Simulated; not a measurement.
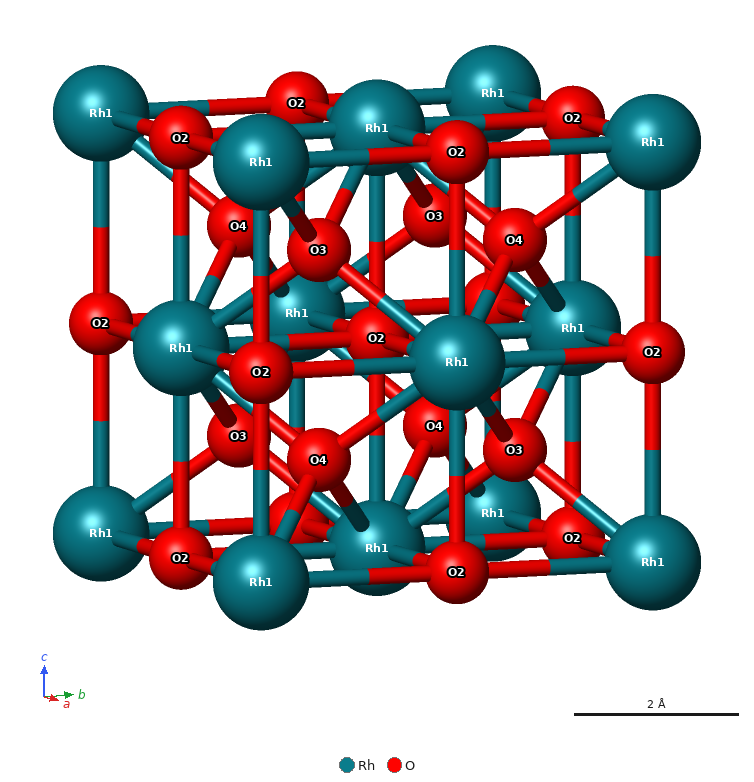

**Figure 1.** The input geometry (ball-and-stick view of the cell 4 times as large as that of the calculation, set on its symmetry axes, seen slightly off an axis; atoms are numbered from 1 in the order of the input).

**Geometry relaxation, with input and output: RhO$_{3}$**

The run: geometry relaxation of RhO$_{3}$ (Fm-3m, 4 atoms in the cell). Method and program: DFT PBE, scalar-relativistic, plane waves, PAW, no spin polarisation.

The structure was made by swapping elements on the sites of another compound; it need not be a known phase. It belongs to a series of runs on one base structure; here: BiF3 (D0_3) type (Fm-3m, No. 225). Figures and captions count atoms from 1; the log counts them from 0 in places.

**The input**
```yaml
crystal:
  lattice:
    - [0.0, 2.5811333956, 2.5811333956]
    - [2.5811333956, 0.0, 2.5811333956]
    - [2.5811333956, 2.5811333956, 0.0]
  atoms:
    - { symbol: Rh, position: [0.0, 0.0, 0.0] }
    - { symbol: O, position: [0.5, 0.5, 0.5] }
    - { symbol: O, position: [0.25, 0.25, 0.25] }
    - { symbol: O, position: [0.75, 0.75, 0.75] }
basis:
  ecutwfc: 420
kpoints:
  mp_grid: { grid: [16, 16, 16] }
hamiltonian:
  xc: pbe
scf:
  occupations: { method: gaussian, width: 0.1 }
output:
  forces: true
  stress: true
  eigenvalues: true
relax:
  adjacent_minimum: "off"
  f_tol: 0.01
  max_steps: 80
  cell: { stress_tol: 0.05 }
```

Hardware: 1 thread of Arm Neoverse V2, 24 GiB of memory available, shared host.

Run as:
```bash
dft run input.yaml --threads 1 --pin off --max-ram 2560MiB --backend cpu --events-out ev --progress --plain --runs-dir out
```

**What the program printed**
```
Engine: dft, aarch64-unknown-linux-gnu
Pseudopotentials: kind: paw
Pseudopotential: Rh, paw, valence charge 17, recommended cutoff 420 eV (normal), Rh.paw
Pseudopotential: O, paw, valence charge 6, recommended cutoff 420 eV (normal), O.paw
Functional definition: PBE
  parameter kappa = 0.804
  parameter beta = 0.06672455060314922
  exchange = pbe_x(kappa = kappa, mu = beta*pi^2/3)
  correlation = pbe_c(beta = beta)
Crystal: 4 atoms, lattice volume = 34.392 Å³
Basis set: ecut = 420 eV, 645 PW (Γ), exchange–correlation on 50×50×50 points (8 copies of the dense FFT grid, shifted against one another)
Bands: 22, of which v1, the nominal top of the filled ones, is band 18 counted from 1 (17 counted from 0)
Symmetry: 48 space group operations
Space group: Fm-3m (ITA 225), of the structure as read, at distance tolerance 3.3e-5 Å
k-points: 145 of 4096
Non-local potential: Rh, projectors of the file, l = 0: 3, l = 1: 2, l = 2: 2, l = 3: 1
Non-local potential: O, projectors of the file, l = 0: 2, l = 1: 2, l = 2: 1
PAW form: soft (Blöchl's): semilocal exchange-correlation on the pseudo side does not see the compensation charge
PAW one-centre angular grid: Rh, 590 points (default); XC on 64 Gauss nodes
PAW one-centre angular grid: O, 110 points (default); XC on 64 Gauss nodes
Initial density: superposition of atomic densities (neutral atoms: chi_scale 0, normalization atom), corrected by the library's trained network
Initial wavefunctions: pseudopotential atomic-orbital guess
Functional: x = pbe(κ = 0.804, μ = 0.2195149727645171), c = pbe(β = 0.06672455060314922)
SCF iter   1: F=—  HF=-8094.566026 eV  |F-HF|=—  |Δ(HF+E_count)|=         —  Δρ=2.99e-2  dr2=4.27e-1  ethr=1.77e-3  ⟨swp⟩=4.4  Hψ=11954  notcnv=0
preconditioner: auto → Kerker (q_TF=auto, 2.736 Å⁻¹)  [metal: Δε(μ)=0.019 eV  Ē_g=9.490 eV  σ=0.100 eV  W_gap=0.11  n_scr=14 (ndim 8)  ℏωp=32.9 eV  f_vac=0.000  D(μ)=4.22/eV (n_scr^D=58)]
SCF iter   2: F=—  HF=-8094.542251 eV  |F-HF|=—  |Δ(HF+E_count)|=   2.38e-2  Δρ=1.56e-2  dr2=1.23e-1  ethr=1.22e-3  ⟨swp⟩=1.0  Hψ=4350  notcnv=0
SCF iter   3: F=—  HF=-8094.531855 eV  |F-HF|=—  |Δ(HF+E_count)|=   1.04e-2  Δρ=1.82e-3  dr2=1.56e-3  ethr=3.52e-4  ⟨swp⟩=1.0  Hψ=3190  notcnv=0
SCF iter   4: F=—  HF=-8094.531642 eV  |F-HF|=—  |Δ(HF+E_count)|=   2.13e-4  Δρ=2.59e-4  dr2=1.25e-5  ethr=4.44e-6  ⟨swp⟩=1.0  Hψ=3197  notcnv=0
SCF iter   5: F=—  HF=-8094.531566 eV  |F-HF|=—  |Δ(HF+E_count)|=   7.65e-5  Δρ=7.72e-5  dr2=9.81e-7  ethr=3.57e-8  ⟨swp⟩=2.1  Hψ=4987  notcnv=0
SCF iter   6: F=-8094.531566 eV  HF=-8094.531566 eV  |F-HF|=6.69e-9  |Δ(HF+E_count)|=   3.76e-7  Δρ=8.20e-6  dr2=9.05e-9  ethr=2.86e-10  ⟨swp⟩=5.0  Hψ=13411  notcnv=0
SCF 1 converged in 6 iterations: F = -8094.531566 eV  dr2 = 9.05e-9
  greatest PAW one-centre occupation: 1.000 electrons in one spin orbital (limit 2), on the Rh atom at site 0 (counted from 0), in its partial waves of l = 0
relax step   1: F+E_penalty+E_count = -8094.53156599 eV  Δ(F+E_penalty+E_count) = +0.000e0 eV  max|allowed force component| = 3.238e-17 eV/Å  Δτ_max = 0.0000 Å  P = -0.074 GPa  Ω = 34.392 Å³  (6 SCF iters, dr2 threshold 1.00e-7 eV, accepted)
Crystal: 4 atoms, lattice volume = 34.383 Å³
Initial density: handed on by an earlier stage of this run
Initial wavefunctions: those handed on with the density
iter 1 solved again at ethr=1.62e-8 eV; its pass at ethr=3.10e-3 eV (dr2=5.66e-6 eV) is discarded
SCF iter   1: F=—  HF=-8094.531708 eV  |F-HF|=—  |Δ(HF+E_count)|=         —  Δρ=1.17e-4  dr2=5.69e-6  ethr=1.62e-8  ⟨swp⟩=1.0  Hψ=12714  notcnv=0
preconditioner: auto → Kerker (q_TF=auto, 2.736 Å⁻¹)  [metal: Δε(μ)=0.001 eV  Ē_g=9.497 eV  σ=0.100 eV  W_gap=0.01  n_scr=14 (ndim 8)  ℏωp=32.9 eV  f_vac=0.000  D(μ)=4.19/eV (n_scr^D=58)]
SCF iter   2: F=—  HF=-8094.531630 eV  |F-HF|=—  |Δ(HF+E_count)|=   7.81e-5  Δρ=5.51e-5  dr2=1.37e-6  ethr=1.62e-8  ⟨swp⟩=1.0  Hψ=3190  notcnv=0
SCF iter   3: F=—  HF=-8094.531630 eV  |F-HF|=—  |Δ(HF+E_count)|=   8.95e-8  Δρ=7.01e-6  dr2=2.04e-8  ethr=3.91e-9  ⟨swp⟩=1.0  Hψ=3190  notcnv=0
iter 4 did not close the SCF: its close was put off for the readings that it lacked (scf_convergence_deferred on its scf_iter line)
SCF iter   4: F=-8094.531630 eV  HF=-8094.531630 eV  |F-HF|=1.22e-10  |Δ(HF+E_count)|=  4.22e-10  Δρ=1.22e-6  dr2=3.37e-10  ethr=5.82e-11  ⟨swp⟩=1.0  Hψ=3190  notcnv=0
iter 5 did not close the SCF: its close was put off for the readings that it lacked (scf_convergence_deferred on its scf_iter line)
SCF iter   5: F=-8094.531630 eV  HF=-8094.531630 eV  |F-HF|=9.09e-13  |Δ(HF+E_count)|=  4.46e-11  Δρ=2.21e-7  dr2=1.10e-11  ethr=1.00e-12  ⟨swp⟩=2.2  Hψ=5444  notcnv=0
SCF iter   6: F=-8094.531630 eV  HF=-8094.531630 eV  |F-HF|=2.73e-12  |Δ(HF+E_count)|=  1.82e-12  Δρ=4.79e-8  dr2=4.46e-13  ethr=1.00e-12  ⟨swp⟩=1.0  Hψ=6960  notcnv=0
SCF 2 converged in 6 iterations: F = -8094.531630 eV  dr2 = 4.46e-13
relax step   2: F+E_penalty+E_count = -8094.53163010 eV  Δ(F+E_penalty+E_count) = -6.411e-5 eV  max|allowed force component| = 1.052e-16 eV/Å  Δτ_max = 0.0000 Å  P = -0.010 GPa  Ω = 34.383 Å³  energy of the carried Pulay correction = +6.167e-5 eV  (6 SCF iters, dr2 threshold 1.37e-8 eV, accepted)
Initial wavefunctions: pseudopotential atomic-orbital guess (no wavefunctions were taken with the density)
iter 1 solved again at ethr=1.82e-8 eV; its pass at ethr=3.10e-3 eV (dr2=6.38e-6 eV) is discarded
SCF iter   1: F=—  HF=-8094.531674 eV  |F-HF|=—  |Δ(HF+E_count)|=         —  Δρ=6.79e-6  dr2=1.43e-8  ethr=1.82e-8  ⟨swp⟩=3.3  Hψ=21725  notcnv=0
preconditioner: auto → Kerker (q_TF=auto, 2.736 Å⁻¹)  [metal: Δε(μ)=0.001 eV  Ē_g=9.496 eV  σ=0.100 eV  W_gap=0.00  n_scr=14 (ndim 8)  ℏωp=32.9 eV  f_vac=0.000  D(μ)=4.19/eV (n_scr^D=58)]
SCF iter   2: F=—  HF=-8094.531596 eV  |F-HF|=—  |Δ(HF+E_count)|=   7.82e-5  Δρ=3.20e-6  dr2=2.71e-9  ethr=4.09e-11  ⟨swp⟩=3.1  Hψ=6656  notcnv=0
SCF iter   3: F=—  HF=-8094.531596 eV  |F-HF|=—  |Δ(HF+E_count)|=  3.89e-10  Δρ=2.18e-6  dr2=1.25e-9  ethr=7.75e-12  ⟨swp⟩=1.0  Hψ=3190  notcnv=0
iter 4 did not close the SCF: its close was put off for the readings that it lacked (scf_convergence_deferred on its scf_iter line)
SCF iter   4: F=-8094.531596 eV  HF=-8094.531596 eV  |F-HF|=2.73e-12  |Δ(HF+E_count)|=  3.96e-10  Δρ=2.05e-7  dr2=1.14e-11  ethr=3.58e-12  ⟨swp⟩=2.1  Hψ=5071  notcnv=0
iter 5 did not close the SCF: its close was put off for the readings that it lacked (scf_convergence_deferred on its scf_iter line)
SCF iter   5: F=-8094.531596 eV  HF=-8094.531596 eV  |F-HF|=6.37e-12  |Δ(HF+E_count)|=  2.73e-12  Δρ=1.67e-7  dr2=9.49e-12  ethr=1.00e-12  ⟨swp⟩=1.0  Hψ=3190  notcnv=0
iter 6 did not close the SCF: its close was put off for the readings that it lacked (scf_convergence_deferred on its scf_iter line)
SCF iter   6: F=-8094.531596 eV  HF=-8094.531596 eV  |F-HF|=0.00e0  |Δ(HF+E_count)|=    0.00e0  Δρ=9.28e-8  dr2=2.88e-12  ethr=1.00e-12  ⟨swp⟩=1.0  Hψ=3190  notcnv=0
iter 7 did not close the SCF: its close was put off for the readings that it lacked (scf_convergence_deferred on its scf_iter line)
SCF iter   7: F=-8094.531596 eV  HF=-8094.531596 eV  |F-HF|=9.09e-13  |Δ(HF+E_count)|=  9.09e-13  Δρ=4.51e-8  dr2=6.54e-13  ethr=1.00e-12  ⟨swp⟩=1.0  Hψ=3190  notcnv=0
SCF iter   8: F=-8094.531596 eV  HF=-8094.531596 eV  |F-HF|=1.82e-12  |Δ(HF+E_count)|=  9.09e-13  Δρ=8.51e-9  dr2=2.09e-14  ethr=1.00e-12  ⟨swp⟩=1.1  Hψ=7001  notcnv=0
SCF 3 converged in 8 iterations: F = -8094.531596 eV  dr2 = 2.09e-14
relax step   3: F+E_penalty+E_count = -8094.53159576 eV  Δ(F+E_penalty+E_count) = +3.434e-5 eV  max|allowed force component| = 1.411e-16 eV/Å  Δτ_max = 0.0000 Å  P = -0.013 GPa  Ω = 34.383 Å³  stress off target by 1.28e-2 GPa  SCF on the basis re-selected at this cell (its energy is not comparable with the rows above)  (8 SCF iters)
```

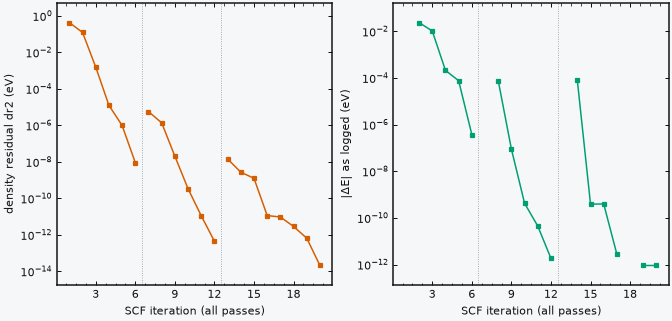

**Figure 2.** Convergence of the self-consistent field: density residual dr2 and size of the energy change against the SCF iteration. The dotted lines part the SCF passes of the relaxation: geometry steps, rejected trials and re-solves on a re-selected basis. The passes take 6, 6 and 8 iterations.

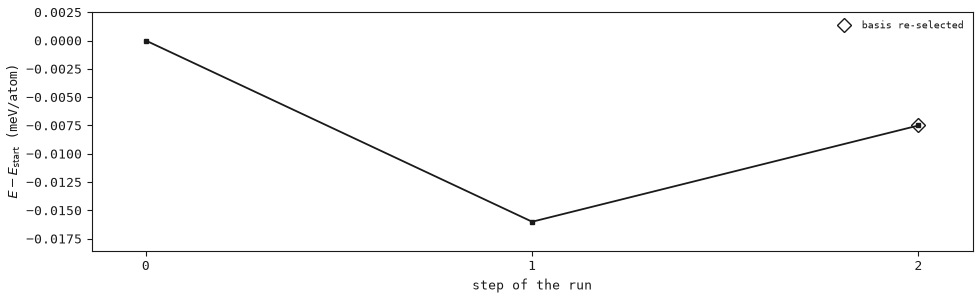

**Figure 3.** Progress of the relaxation, step by step (the first geometry is step 0 here and step 1 in the log). The atoms keep their places (all moves are under 0.005 Å). The cell stays as it was. The space group stays Fm-3m (No. 225). After 1 geometry step the energy has fallen by next to nothing (0.0 meV per atom). All forces vanish by symmetry, so only the cell relaxes. Pressure: −0.07 GPa at the start and −0.01 GPa at the end. A last SCF at the same geometry on a re-selected plane-wave basis shifts the energy by +0.0 meV per atom.

```
basis re-selected at this cell: Δ(F+E_penalty+E_count) = +3.434e-5 eV, ΔP = -0.003 GPa vs the last step (what re-selecting the basis moved, of the pressure what is left beyond the Pulay correction that the steps carried, after the strain that the cell walked since its last selection, with what the two solves' SCF thresholds leave and, on support functions, any second-order correction that the steps lacked; it is no measure of the basis error at this ecutwfc). This SCF's stress stands 1.28e-2 GPa from its target on what of the cell is left free (relax.cell.stress_tol is 5.00e-2 GPa) and its largest allowed force component is 1.41e-16 eV/Å (relax.f_tol is 1.00e-2 eV/Å): within both
SCF converged after 8 iterations
Free energy (F): -8094.531596 eV
Harris-Foulkes:  -8094.531596 eV  (|F-HF|=1.82e-12)
Internal energy: -8094.510656 eV  (E = F + TS)
E sigma→0 (E₀):  -8094.521126 eV
Entropy (-TS):   -0.020940 eV (-5.235 meV/atom)
Fermi energy:    13.485445 eV
--- Per-component energies (eV) ---
  E_band       = -148.727063
  E_kinetic    = 1080.980250
  E_local      = -2408.072644  (includes V_loc(G=0)·N_el)
  E_nonlocal   = 499.953569
  E_hartree    = 801.621977
  E_xc         = -437.414270
  E_vxc        = -553.376821  (∫ρ·V_xc dr)
  E_paw        = -4055.772795  (= ΣΔE_a)
  E_vpaw       = -371.463182  (= ΣTr[D̂ρ^β])
  E_aug_tail   = 0.007811  (compensation charges beyond the density's cutoff)
  E_ewald      = -3575.814554
  E_smearing   = -0.020940  (= −TS)
  E_closure    = -0.000000  (closes the sum)
  Σ components = -8094.531596   (vs F -8094.531596, Δ=0.00e0)
--- Forces (eV/Å), atoms counted from 1 ---
  atom   1  Rh    -0.00000000    -0.00000000    -0.00000000
  atom   2  O      0.00000000    -0.00000000     0.00000000
  atom   3  O     -0.00000000    -0.00000000    -0.00000000
  atom   4  O      0.00000000     0.00000000     0.00000000
  max |Σ_I F_I| component: 6.48e-17 eV/Å
--- Stress (GPa, compression-positive) ---
       -0.012753       0.000000       0.000000
        0.000000      -0.012753       0.000000
        0.000000       0.000000      -0.012753
  P = ⅓ Tr σ = -0.0128 GPa (-0.128 kbar)
--- Band table (eV; the first three rows and the last of 145) ---
  k-point 0: bands = ["-65.9042", "-33.7093", "-33.7093", "-33.7093", "-7.4142", "-3.5376", "-1.8427", "6.8327", "6.8327", "6.8327", "9.8292", "9.8292", "9.8292", "11.1758", "11.1758", "12.7715", "12.7715", "12.7715", "15.1369", "15.1369", "15.1369", "21.1711"]
  k-point 1: bands = ["-65.9041", "-33.7105", "-33.7095", "-33.7095", "-7.3736", "-3.5720", "-1.8796", "6.8480", "6.8480", "6.8642", "9.7034", "9.7034", "9.9851", "11.3378", "11.3378", "12.5200", "12.7355", "12.7355", "15.1409", "15.1409", "15.1684", "21.3057"]
  k-point 2: bands = ["-65.9040", "-33.7137", "-33.7099", "-33.7099", "-7.2535", "-3.6708", "-1.9869", "6.8869", "6.8869", "6.9853", "9.4615", "9.4615", "10.3997", "11.6785", "11.6785", "11.9303", "12.6408", "12.6408", "15.1489", "15.1545", "15.1545", "21.6721"]
  k-point 144: bands = ["-65.9023", "-33.7291", "-33.7291", "-33.7198", "-4.8248", "-4.8248", "-4.0639", "6.0119", "8.2951", "8.2951", "8.8024", "9.6227", "11.4241", "11.6514", "11.6514", "11.8857", "12.2961", "13.8810", "14.2136", "14.2136", "14.4751", "23.2972"]
--- Relaxed structure (2 steps of the walk, 2 accepted, 1 SCFs on fresh bases) ---
  F+E_penalty+E_count = -8094.53159576 eV   max|allowed force component| = 1.411e-16 eV/Å   (the final SCF, on the basis selected at the relaxed cell)
  cell:  # Å, volume = 34.3830 Å³
    - [2.706916392475782e-35, 2.5809010161104333, 2.5809010161104333]
    - [2.5809010161104333, 2.706916392475782e-35, 2.5809010161104333]
    - [2.5809010161104333, 2.5809010161104333, 9.553822561679232e-36]
  atoms:
    - { symbol: Rh, position: [7.043796854401539e-36, -1.1512964513745964e-35, -7.626731766489942e-36] }
    - { symbol: O, position: [0.5, 0.5, 0.5] }
    - { symbol: O, position: [0.25, 0.25, 0.25] }
    - { symbol: O, position: [0.75, 0.75, 0.75] }
```

**Trajectory as extended XYZ (Å, eV, eV/Å), 3 frames, from step=1 to step=3**
```
4
Lattice="0.0000 2.5811 2.5811 2.5811 0.0000 2.5811 2.5811 2.5811 0.0000" Properties=species:S:1:pos:R:3:forces:R:3 step=1 energy=-8094.53157 pressure_GPa=-0.07
Rh    0.0000    0.0000    0.0000    0.0000   0.0000   0.0000
O     2.5811    2.5811    2.5811    0.0000   0.0000   0.0000
O     1.2906    1.2906    1.2906    0.0000   0.0000   0.0000
O     3.8717    3.8717    3.8717    0.0000   0.0000   0.0000
4
Lattice="0.0000 2.5809 2.5809 2.5809 0.0000 2.5809 2.5809 2.5809 0.0000" Properties=species:S:1:pos:R:3:forces:R:3 step=2 energy=-8094.53163 pressure_GPa=-0.01
Rh    0.0000    0.0000    0.0000    0.0000   0.0000   0.0000
O     2.5809    2.5809    2.5809    0.0000   0.0000   0.0000
O     1.2905    1.2905    1.2905    0.0000   0.0000   0.0000
O     3.8714    3.8714    3.8714    0.0000   0.0000   0.0000
4
Lattice="0.0000 2.5809 2.5809 2.5809 0.0000 2.5809 2.5809 2.5809 0.0000" Properties=species:S:1:pos:R:3:forces:R:3 step=3 energy=-8094.53160 pressure_GPa=-0.01
Rh    0.0000    0.0000    0.0000    0.0000   0.0000   0.0000
O     2.5809    2.5809    2.5809    0.0000   0.0000   0.0000
O     1.2905    1.2905    1.2905    0.0000   0.0000   0.0000
O     3.8714    3.8714    3.8714    0.0000   0.0000   0.0000
```

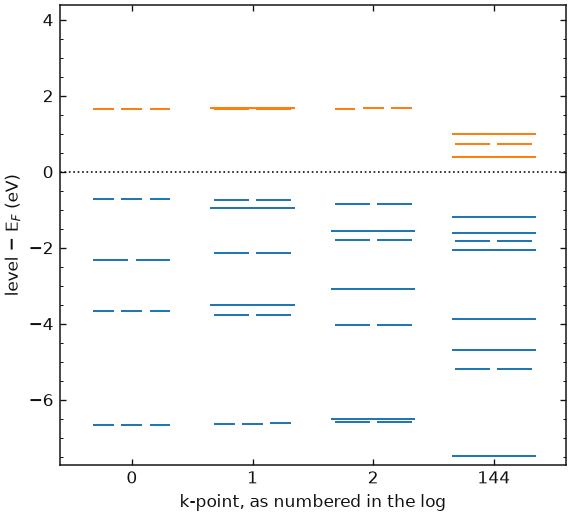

**Figure 4.** Kohn–Sham levels near the Fermi level (dotted) at the few k-points that the log prints; levels within 0.02 eV of each other stand side by side. The system is metallic on the full mesh.

**Key numbers**

| quantity | value |
| --- | --- |
| outcome | converged |
| space group (tolerance 0.01 Å) | Fm-3m (225) |
| electrons treated | 35 |
| free energy | −8094.5316 eV |
| Fermi energy | 13.485 eV |
| gap on the k-point mesh | none (metallic) |
| pressure | −0.01 GPa |
| final volume | 34.38 Å³ |
| largest force (length of the vector) at the end | under 0.001 eV/Å |
| final cell | a = 3.650 Å, b = 3.650 Å, c = 3.650 Å, α = 60.00°, β = 60.00°, γ = 60.00° |
| wall time | 13 s |
| peak memory | 0.38 GiB |

**Notes**

The cell holds an odd number of electrons but the run has no spin polarisation, so it comes out as a metal.
